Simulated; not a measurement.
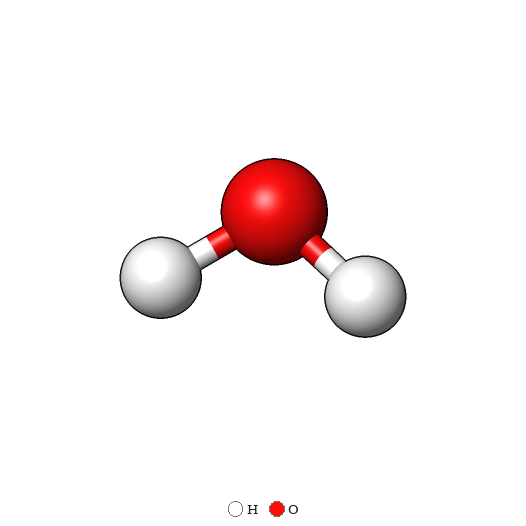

A ball-and-stick model of a molecule. Every bond is drawn as one stick, whatever its order.

The geometry was computed by an optimisation with PBE0-D4/def2-TZVP.

Identify the structure.

Formula H₂O. The point group is C2v. Coordination: 1 O bent.

More results for the same structure follow; atom numbers are the same in all pictures, views and colours differ.

**Shape**

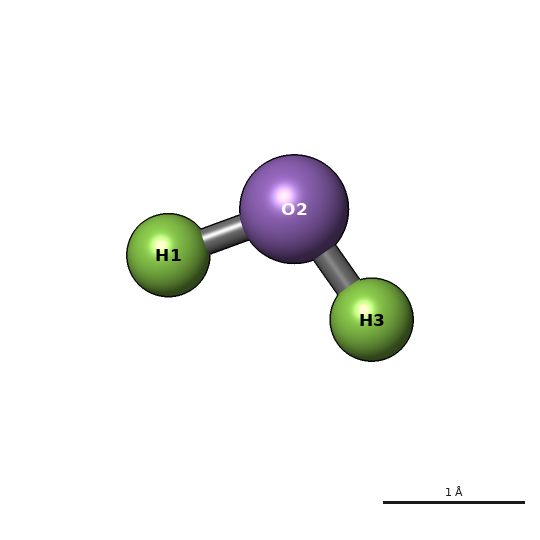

Atoms carry their numbers in the input.

Give these bond angles: H1–O2–H3.

| angle | degrees |
| --- | --- |
| H1–O2–H3 | 105.1 |

**Electronic properties**

Method: RKS PBE0-D4/def2-TZVP.

Question: Estimate the harmonic zero-point energy.

Answer: 56.4 kJ/mol.

Question: What is the dipole moment?

Answer: 2.07 D.

**Vibrations**

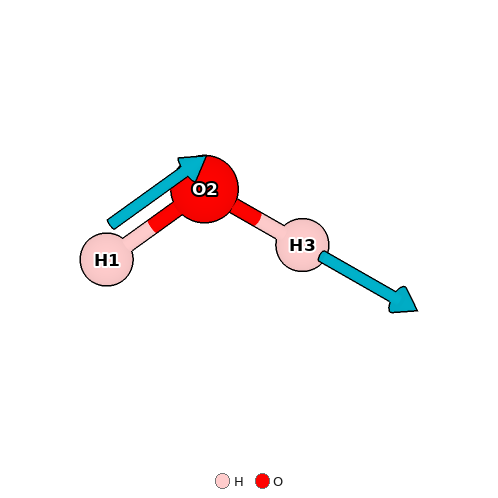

The arrows show one normal mode. Harmonic vibrations computed with RKS PBE0-D4/def2-TZVP at a stationary point of the same level.

Question: What kind of motion is it?

Answer: Mostly out-of-phase stretching of 2 O–H bonds.

Question: Estimate its harmonic wavenumber.

Answer: 3959 cm⁻¹; it is mode 3 of 3 counted from the lowest.

**Charges**

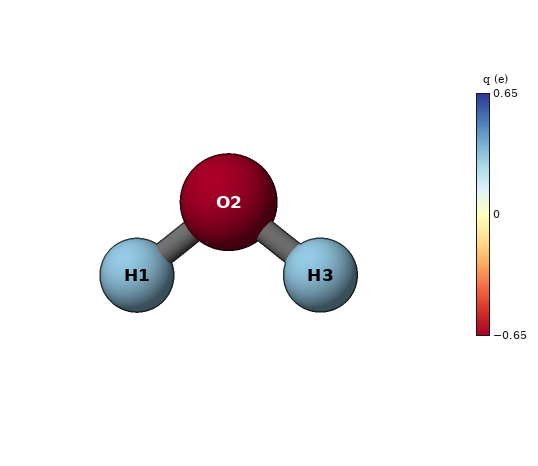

Atoms are coloured by their Mulliken charges. Level of theory: RKS PBE0-D4/def2-TZVP.

Give the Mulliken charges atom by atom.

| atom | value (e) |
| --- | --- |
| H1 | 0.32 |
| O2 | −0.65 |
| H3 | 0.32 |

Mulliken values depend strongly on the basis set and can even reverse the polarity of a bond.

Wall times with 3 atoms in the input: PBE0-D4/def2-TZVP vibrational analysis, 1.3 s; PBE0-D4/def2-TZVP relaxation, 1.5 s. They ran on 4 threads of Intel Xeon at 2.5 GHz. Launch command: `dft run in.yaml --threads 4 --pin off --events-out ev --progress --plain --max-ram 9574MiB`. Each time covers all that its run computed. The hosts were shared, so the times are rough. The program was a development build.
